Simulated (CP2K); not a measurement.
# GePH4BrO (SMILES [OH][GeH]([PH2])[Br]), step by step

Wanted: a geometry optimisation (GFN2-xTB), then molecular dynamics (GFN2-xTB) of GePH4BrO. 

Program for the calculation: CP2K 2026.2.

5 further runs of the same task are left out: 3 that didn't finish, 2 set aside as unsound or not needed.

### Step 1. The molecule

GePH4BrO: 8 atoms, total charge 0, spin state singlet. As SMILES, `[OH][GeH]([PH2])[Br]`. The shape comes from a force field and isn't a relaxed structure. This is one conformer, not always the lowest. The run starts from this shape.

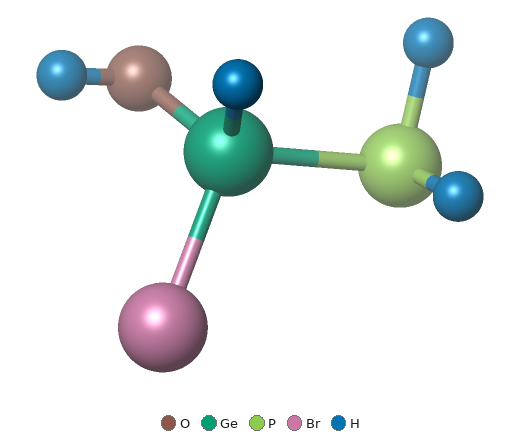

Viewed from a chosen angle; oxygen brown, germanium teal, phosphorus green, bromine pink, hydrogen blue.

### Step 2. A structure relaxation at GFN2-xTB (run 1)

calc.inp reads:

```
&GLOBAL
    PROJECT calc
    RUN_TYPE GEO_OPT
    PRINT_LEVEL LOW
&END GLOBAL

&FORCE_EVAL
    METHOD Quickstep
    &DFT
        &QS
            METHOD XTB
            EPS_DEFAULT 1.0E-10
            &XTB
                GFN_TYPE TBLITE
                &TBLITE
                    METHOD GFN2
                &END TBLITE
                CHECK_ATOMIC_CHARGES F
            &END XTB
        &END QS
        &POISSON
            PERIODIC NONE
            POISSON_SOLVER ANALYTIC
        &END POISSON
        # self-consistent field
        &SCF
            SCF_GUESS ATOMIC
            EPS_SCF 1.0E-07
            MAX_SCF 150
            ADDED_MOS 4
            &DIAGONALIZATION
                ALGORITHM STANDARD
            &END DIAGONALIZATION
            &MIXING
                METHOD DIRECT_P_MIXING
                ALPHA 0.4
            &END MIXING
            &SMEAR ON
                METHOD FERMI_DIRAC
                ELECTRONIC_TEMPERATURE [K] 300
            &END SMEAR
        &END SCF
        &PRINT
            &MOMENTS
                PERIODIC F
                REFERENCE COM
                MAX_MOMENT 1
            &END MOMENTS
            &MULLIKEN OFF
            &END MULLIKEN
            &HIRSHFELD OFF
            &END HIRSHFELD
        &END PRINT
    &END DFT
    &SUBSYS
        # vacuum box
        &CELL
            ABC 12.5 12.3 10.5
            PERIODIC NONE
        &END CELL
        &COORD
            O      0.208100     1.493800    -1.150600
            Ge    -0.407900     0.236700    -0.070600
            P      1.080000    -1.467200    -0.087300
            Br    -2.391700    -0.543600    -0.806800
            H     -0.522700     2.242000    -1.094700
            H     -0.546700     0.814100     1.367700
            H      2.115000    -0.727400     0.712900
            H      0.558200    -2.105600     1.073500
        &END COORD
        &TOPOLOGY
            &CENTER_COORDINATES
            &END CENTER_COORDINATES
        &END TOPOLOGY
    &END SUBSYS
&END FORCE_EVAL

# ionic moves
&MOTION
    &GEO_OPT
        OPTIMIZER BFGS
        MAX_ITER 100
        MAX_FORCE 4.5E-04
        RMS_FORCE 3.0E-04
    &END GEO_OPT
    # extra output
    &PRINT
        &TRAJECTORY
            &EACH
                GEO_OPT 1
            &END EACH
        &END TRAJECTORY
        &FORCES ON
            &EACH
                GEO_OPT 1
            &END EACH
        &END FORCES
        &RESTART OFF
        &END RESTART
        &RESTART_HISTORY OFF
        &END RESTART_HISTORY
    &END PRINT
&END MOTION
```

Run with:

```bash
$ OMP_NUM_THREADS=1 cp2k.psmp -i calc.inp -o calc.out
```

The log of the run:

```text
CP2K| version string:                                       CP2K version 2026.2
 CP2K| Input file name                                                  calc.inp

 GLOBAL| Basis set file name                                           BASIS_SET
 GLOBAL| Potential file name                                           POTENTIAL
 GLOBAL| Coordinate file name                                      __STD_INPUT__
 GLOBAL| Method name                                                        CP2K
 GLOBAL| Project name                                                       calc
 GLOBAL| Run type                                                        GEO_OPT
 GLOBAL| FFT library                                                       FFTW3
 GLOBAL| Diagonalization library                                       ScaLAPACK
 GLOBAL| Global print level                                                  LOW
 GLOBAL| Total number of message passing processes                             1
 GLOBAL| Number of threads for this process                                    1
 GLOBAL| CPU model name                                                  UNKNOWN

 GENERATE|  Preliminary Number of Bonds generated:                             0
 GENERATE|  Achieved consistency in connectivity generation.

                  #####   #####        #     #   #     #       #
                 #     # #     #      #    ##### #     #   # #####  ####
                 #     # #           #       #   ###   #       #   #    #
                 #     #  #####     #        #   #  #  #   #   #   ######
                 #   # #       #   #         #   #   # #   #   #   #
                 #    #  #     #  #          #   #  #  # # #   #    #   #
                  #### #  #####  #           #   ###   ##  #   #     ###

                                   GFN2-xTB
                                 Version 0.0

 TOTAL NUMBERS AND MAXIMUM NUMBERS

  Total number of            - Atomic kinds:                                   5
                             - Atoms:                                          8
                             - Shell sets:                                    15
                             - Shells:                                        15
                             - Primitive Cartesian functions:                 53
                             - Cartesian basis functions:                     38
                             - Spherical basis functions:                     35

  Maximum angular momentum of the orbital basis functions:                     2

 SCF PARAMETERS         Density guess:                                    ATOMIC
                        --------------------------------------------------------
                        max_scf:                                             150
                        max_scf_history:                                       0
                        max_diis:                                              4
                        --------------------------------------------------------
                        eps_scf:                                        1.00E-07
                        eps_scf_history:                                0.00E+00
                        eps_diis:                                       1.00E-01
                        eps_eigval:                                     1.00E-05
                        --------------------------------------------------------
                        level_shift [a.u.]:                             0.000000
                        added MOs                                        22    0
                        --------------------------------------------------------
                        Mixing method:                           DIRECT_P_MIXING
                        --------------------------------------------------------
                        Smear method:                                FERMI_DIRAC
                        Electronic temperature [K]:                        300.0
                        Electronic temperature [a.u.]:                  9.50E-04
                        Accuracy threshold:                             1.00E-10
                        --------------------------------------------------------
                        No outer SCF

 BFGS| Use rational function optimization for step estimation:                NO
 BFGS| Use model Hessian for initial guess:                                  YES
 BFGS| Restart Hessian:                                                       NO
 BFGS| Trust radius:                                                       0.472

 *******************************************************************************
 ***                     STARTING GEOMETRY OPTIMIZATION                      ***
 ***                                   BFGS                                  ***
 *******************************************************************************

 Extrapolation method: initial_guess

 Number of electrons:                                                         26
 Number of occupied orbitals:                                                 13
 Number of molecular orbitals:                                                35

 Number of orbital functions:                                                 35
 Number of independent orbital functions:                                     35

 SCF WAVEFUNCTION OPTIMIZATION

[... 37 lines left out ...]
  Total energy (extrapolated to T->0):                        -14.70179690868357
[... 57 lines left out ...]
  Electrostatic energy:                                         0.01074406826469
[... 13 lines left out ...]
 TB_DIPOLE| Derivative [a.u.]       0.00000000       0.00000000       0.00000000
[... 68 lines left out ...]
  *** SCF run converged in    17 steps ***
[... 14 lines left out ...]
 TB_DIPOLE| Ref. Point [Bohr]      10.42097380      11.03223556       8.94239352
[... 31 lines left out ...]
 OPT| Convergence limit for RMS gradient                            0.0003000000
[... 49 lines left out ...]
  Total energy:                                               -14.71844076968397
[... 28 lines left out ...]
 OPT| RMS step size is converged                                              NO
[... 51 lines left out ...]
  Non-self consistent dispersion energy:                        0.00000619932678
[... 28 lines left out ...]
 OPT| Convergence limit for maximum step size                       0.0030000000
[... 50 lines left out ...]
  Repulsive potential energy:                                   0.05164335750626
[... 13 lines left out ...]
 TB_DIPOLE| Moment [Debye]          1.55145332       0.00111021       1.62906183
[... 49 lines left out ...]
  Step     Update method      Time    Convergence         Total energy    Change
[... 31 lines left out ...]
 TB_DIPOLE| Dipole type                                             non-periodic
[... 29 lines left out ...]
 OPT| Maximum gradient is converged                                           NO
[... 49 lines left out ...]
  Fermi energy:                                                -0.28352308946456
[... 29 lines left out ...]
 OPT| Convergence limit for RMS step size                           0.0015000000
[... 50 lines left out ...]
  Self-consistent dispersion energy:                           -0.00593739396264
[... 19 lines left out ...]
 OPT| Total energy [hartree]                                      -14.7197022233
[... 61 lines left out ...]
  Core Hamiltonian energy:                                    -14.77526971931262
[... 13 lines left out ...]
 TB_DIPOLE| Moment [a.u.]           0.68822536      -0.05604728       0.64126437
[... 31 lines left out ...]
 OPT| RMS gradient is converged                                               NO
[... 48 lines left out ...]
  Total energy (extrapolated to T->0):                        -14.71976219798061
[... 30 lines left out ...]
 OPT| Convergence limit for maximum gradient                        0.0004500000
[... 49 lines left out ...]
  Electronic entropic energy:                                  -0.00000000000000
[... 27 lines left out ...]
 OPT| Maximum step size is converged                                          NO
[... 52 lines left out ...]
  Electrostatic energy:                                         0.01040346364400
[... 13 lines left out ...]
 TB_DIPOLE| Derivative [a.u.]       0.00000000       0.00000000       0.00000000
[... 64 lines left out ...]
  *** SCF run converged in    13 steps ***
[... 14 lines left out ...]
 TB_DIPOLE| Ref. Point [Bohr]      10.34649964      11.08801988       9.04333164
[... 31 lines left out ...]
 OPT| Convergence limit for RMS gradient                            0.0003000000
[... 47 lines left out ...]
  Total energy:                                               -14.71978203372488
[... 28 lines left out ...]
 OPT| RMS step size is converged                                              NO
[... 49 lines left out ...]
  Non-self consistent dispersion energy:                        0.00000635061242
[... 28 lines left out ...]
 OPT| Convergence limit for maximum step size                       0.0030000000
[... 49 lines left out ...]
  Repulsive potential energy:                                   0.05138300329739
[... 13 lines left out ...]
 TB_DIPOLE| Moment [Debye]          1.70284060      -0.14280248       1.56218312
[... 49 lines left out ...]
  Step     Update method      Time    Convergence         Total energy    Change
[... 27 lines left out ...]
 TB_DIPOLE| Dipole type                                             non-periodic
[... 29 lines left out ...]
 OPT| Maximum gradient is converged                                          YES
[... 45 lines left out ...]
  Fermi energy:                                                -0.28385041122546
[... 1 line left out ...]
  Total energy:                                               -14.71978845141842
  Total energy (extrapolated to T->0):                        -14.71978845141842

 TB_DIPOLE| Dipole type                                             non-periodic
 TB_DIPOLE| Ref. Point [Bohr]      10.33912471      11.09601376       9.04155515
 TB_DIPOLE| Moment [a.u.]           0.66552094      -0.05948447       0.61380006
 TB_DIPOLE| Moment [Debye]          1.69158535      -0.15119442       1.56012398
 TB_DIPOLE| Derivative [a.u.]       0.00000000       0.00000000       0.00000000

 ENERGY| Total FORCE_EVAL ( QS ) energy [hartree]            -14.719788451418424

 OPT| **************************************************************************
 OPT| Step number                                                             18
 OPT| Optimization method                                                   BFGS
 OPT| Total energy [hartree]                                      -14.7197884514
 OPT| Effective energy change [hartree]                            -0.0000004809
 OPT| Predicted energy change [hartree]                            -0.0000003485
 OPT| Scaling factor                                                0.0000000000
 OPT| Step size                                                     0.0023338855
 OPT| Trust radius                                                  0.4724315332
 OPT| Decrease in energy                                                     YES
 OPT| Used time [s]                                                        0.032
 OPT|
 OPT| Maximum step size                                             0.0023338855
 OPT| Convergence limit for maximum step size                       0.0030000000
 OPT| Maximum step size is converged                                         YES
 OPT|
 OPT| RMS step size                                                 0.0009453259
 OPT| Convergence limit for RMS step size                           0.0015000000
 OPT| RMS step size is converged                                             YES
 OPT|
 OPT| Maximum gradient                                              0.0000681302
 OPT| Convergence limit for maximum gradient                        0.0004500000
 OPT| Maximum gradient is converged                                          YES
 OPT|
 OPT| RMS gradient                                                  0.0000322271
 OPT| Convergence limit for RMS gradient                            0.0003000000
 OPT| RMS gradient is converged                                              YES
 OPT| **************************************************************************
 OPT| Estimated peak process memory after this step [MiB]                    141

 *******************************************************************************
 ***                    GEOMETRY OPTIMIZATION COMPLETED                      ***
 *******************************************************************************

 write_final_structure: Optimization converged, writing XYZ file gladly:
  calc-FINAL-1_18.xyz

 write_final_structure: Optimization converged, writing CIF file gladly:
  calc-FINAL-1_18.cif

 write_final_structure: Done!

                    Reevaluating energy at the minimum

 Extrapolation method: ASPC

 Number of electrons:                                                         26
 Number of occupied orbitals:                                                 13
 Number of molecular orbitals:                                                35

 Number of orbital functions:                                                 35
 Number of independent orbital functions:                                     35

 SCF WAVEFUNCTION OPTIMIZATION

  Step     Update method      Time    Convergence         Total energy    Change
  ------------------------------------------------------------------------------
     1 TBLite/Diag 0.40E+00    0.0     0.00000050       -14.7197884514 -1.47E+01
     2 TBLite/Diag 0.40E+00    0.0     0.00000105       -14.7197884514  3.98E-13
     3 TBLite/Diag 0.40E+00    0.0     0.00000063       -14.7197884514 -7.12E-13
     4 TBLite/Diag 0.40E+00    0.0     0.00000002       -14.7197884514 -1.24E-14

  *** SCF run converged in     4 steps ***

  Core Hamiltonian energy:                                    -14.77559724612787
  Repulsive potential energy:                                   0.05139573763358
  Electrostatic energy:                                         0.01034798015999
  Self-consistent dispersion energy:                           -0.00594126923825
  Non-self consistent dispersion energy:                        0.00000634615412
  Correction for halogen bonding:                               0.00000000000000
  Electronic entropic energy:                                  -0.00000000000000
  Fermi energy:                                                -0.28385042066779

  Total energy:                                               -14.71978845141843
  Total energy (extrapolated to T->0):                        -14.71978845141843

 TB_DIPOLE| Dipole type                                             non-periodic
 TB_DIPOLE| Ref. Point [Bohr]      10.33912471      11.09601376       9.04155515
 TB_DIPOLE| Moment [a.u.]           0.66552077      -0.05948468       0.61379983
 TB_DIPOLE| Moment [Debye]          1.69158490      -0.15119497       1.56012340
 TB_DIPOLE| Derivative [a.u.]       0.00000000       0.00000000       0.00000000

 ENERGY| Total FORCE_EVAL ( QS ) energy [hartree]            -14.719788451418429

 MEMORY| Estimated peak process memory [MiB]                                 141

 -------------------------------------------------------------------------------
 -                                                                             -
 -                                T I M I N G                                  -
 -                                                                             -
 -------------------------------------------------------------------------------
 SUBROUTINE                       CALLS  ASD         SELF TIME        TOTAL TIME
                                MAXIMUM       AVERAGE  MAXIMUM  AVERAGE  MAXIMUM
 CP2K                                 1  1.0    0.003    0.003    0.747    0.747
 cp_geo_opt                           1  2.0    0.000    0.000    0.740    0.740
 geoopt_bfgs                          1  3.0    0.004    0.004    0.740    0.740
 cp_eval_at                          20  4.0    0.003    0.003    0.723    0.723
 qs_forces                           19  5.0    0.002    0.002    0.707    0.707
 qs_energies                         20  6.0    0.001    0.001    0.658    0.658
 scf_env_do_scf                      20  7.0    0.001    0.001    0.539    0.539
 scf_env_do_scf_inner_loop          286  8.0    0.056    0.056    0.537    0.537
 qs_scf_new_mos                     286  9.0    0.003    0.003    0.371    0.371
 cp_dbcsr_plus_fm_fm_t              325 10.9    0.003    0.003    0.211    0.211
 calculate_dm_sparse                306 10.0    0.001    0.001    0.200    0.200
 dbcsr_multiply_generic             410 12.0    0.011    0.011    0.180    0.180
 rebuild_ks_matrix                  305  9.8    0.000    0.000    0.094    0.094
 build_tblite_ks_matrix             305 10.8    0.085    0.085    0.093    0.093
 make_m2s                           820 13.0    0.005    0.005    0.086    0.086
 -------------------------------------------------------------------------------

 -------------------------------------------------------------------------------
```

Wall time 0.99 s (1 thread of Arm Neoverse V1, shared host).

Step by step:

```
step  energy from the first frame kept (eV)  largest force (eV/Å)
   1                                 0.0000                1.5277
   2                                -0.0730                0.5303
   3                                -0.0842                0.2136
   4                                -0.0977                0.2781
   5                                -0.1039                0.2756
   6                                -0.1131                0.2398
   7                                -0.1161                0.1756
   8                                -0.1185                0.0639
   9                                -0.1196                0.0512
  10                                -0.1201                0.0651
  11                                -0.1204                0.0460
  12                                -0.1205                0.0252
  13                                -0.1206                0.0171
  14                                -0.1207                0.0329
  15                                -0.1208                0.0326
  16                                -0.1208                0.0187
  17                                -0.1208                0.0100
  18                                -0.1209                0.0036
  19                                -0.1209                0.0036
```

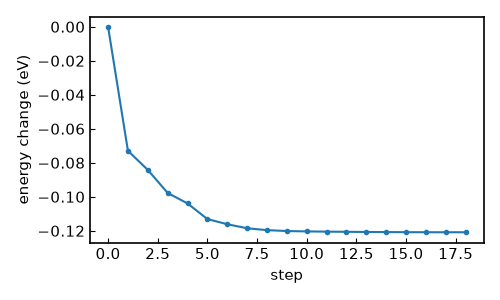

Energy along the run.

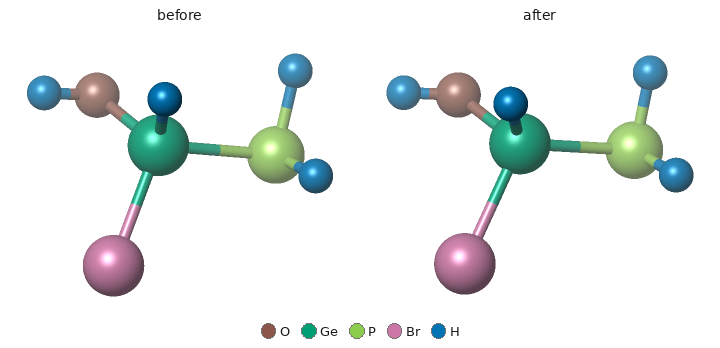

Before and after, at one scale.

After the run. Bond lengths: O1–Ge2 1.751 Å, Ge2–P3 2.310 Å, Ge2–Br4 2.321 Å, O1–H5 0.955 Å, Ge2–H6 1.549 Å, P3–H7 1.391 Å, P3–H8 1.394 Å. Angles: O1–Ge2–P3 102.9°, O1–Ge2–Br4 106.6°, P3–Ge2–Br4 113.2°, O1–Ge2–H6 106.7°, P3–Ge2–H6 124.6°, Br4–Ge2–H6 101.7°, Ge2–O1–H5 121.0°, Ge2–P3–H7 91.4°, Ge2–P3–H8 92.9°, H7–P3–H8 92.6°.

(Continued in part 2 of 2.)
